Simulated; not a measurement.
CHLiSe

Input

```
crystal:
  periodic: [false, false, false]
  atoms:
    - {symbol: C, position_ang: [-1.336444, 0.122846, -0.141637]}
    - {symbol: Li, position_ang: [0.686657, -0.547109, 0.828703]}
    - {symbol: Se, position_ang: [-0.032267, -0.389270, -1.298115]}
    - {symbol: H, position_ang: [-0.987426, 0.047994, 0.960189]}
basis:
  gaussian:
    orbitals: def2-TZVPD
hamiltonian:
  xc: {name: PBE0}
output: {forces: true, orbitals: {seedname: orbitals}}
```

Command:

```sh
dft run input.yaml --threads 1 --pin off --max-ram 2610MiB --events-out events.jsonl --progress --plain --runs-dir runs
```

Geometry: PBE0-D3(BJ)/def2-SVP.

Computed with an electronic-structure code, isolated molecule in a Gaussian basis; Kohn-Sham density functional theory, functional PBE0.

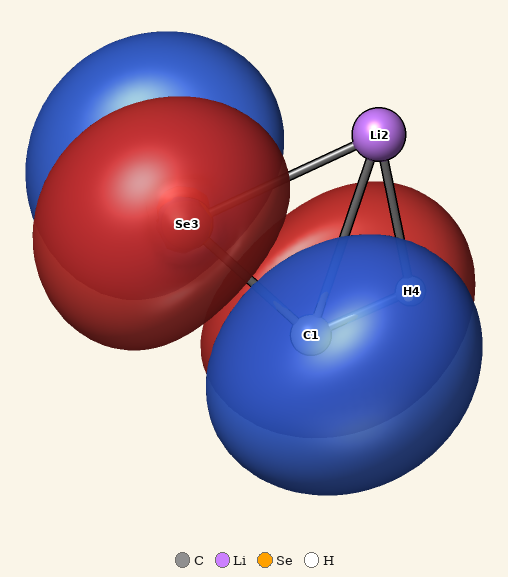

Figure 1. One frontier orbital at ±0.06 Å⁻³ᐟ² (red and blue are the two phases), seen at a tilt.

**Which orbital is it: HOMO or LUMO?**

The LUMO, at −1.84 eV. By Hirshfeld shares it lies mainly on C1 (50 %) and Se3 (35 %); it changes sign across the molecular plane (π type); π-antibonding (a node) across C1–Se3.

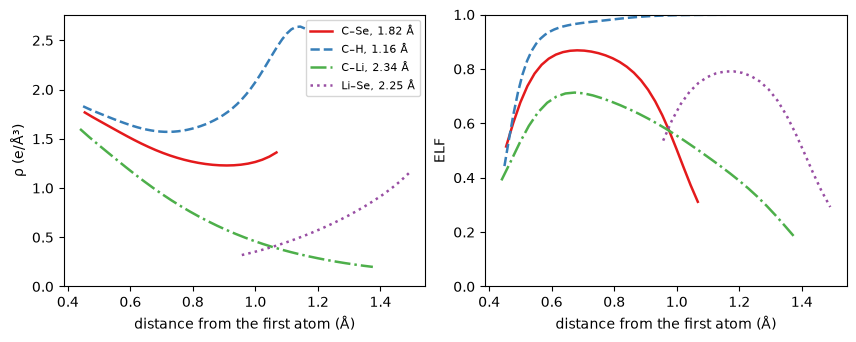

Figure 2. Total electron density and electron localisation function along straight lines between neighbouring atoms. The curves leave out the atomic cores.

**What can be read from the curves?**

C–Se (1.82 Å): the density is about 1.2 e/Å³ at the midpoint; the ELF peaks at about 0.85 between the atoms, as expected for localised, covalent bonding.
C–H (1.16 Å): the density is about 1.7 e/Å³ at the midpoint; the ELF climbs to about 1 towards the hydrogen, as it does in any bond to H: an ordinary covalent bond to hydrogen.
C–Li (2.34 Å): the density is about 0.31 e/Å³ at the midpoint; the ELF peaks at about 0.70 in the valence shell of C, 0.7 Å from its nucleus, and is about 0.40 at the midpoint.
Li–Se (2.25 Å): ρ at the midpoint is about 0.48 e/Å³; the ELF peaks at about 0.80 in the valence shell of Se, 1.1 Å from its nucleus, and falls to about 0.10 next to Li (a largely ionic contact).

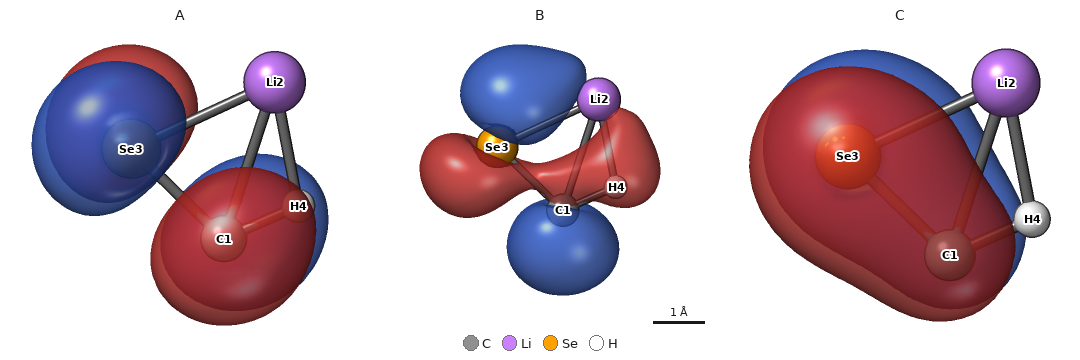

Figure 3. Three frontier orbitals at ±0.1 Å⁻³ᐟ² (blue and red are the two phases), in no order.

**Order the three orbitals by energy and name them.**

C is the HOMO−1 (−7.71 eV). Its weight (Hirshfeld) is mainly on Se3 (65 %) and C1 (25 %); it changes sign across the molecular plane (π type); π-bonding across C1–Se3. B is the HOMO (−5.20 eV). It lies mainly on C1 (45 %), Se3 (40 %), Li2 (10 %) and H4 (5 %); it is symmetric in the molecular plane (an in-plane orbital: σ, lone-pair or in-plane π type). A is the LUMO (−1.84 eV). It lies mainly on C1 (50 %) and Se3 (35 %); it changes sign across the molecular plane (π type); π-antibonding (a node) across C1–Se3.

**What is the HOMO–LUMO gap?**

3.36 eV between the orbital energies.

Timing: the run behind this (4 atoms in its input) took 3.9 s of wall time on one thread of Arm Neoverse V1. The host was shared, so the time is rough. The program was a development build.
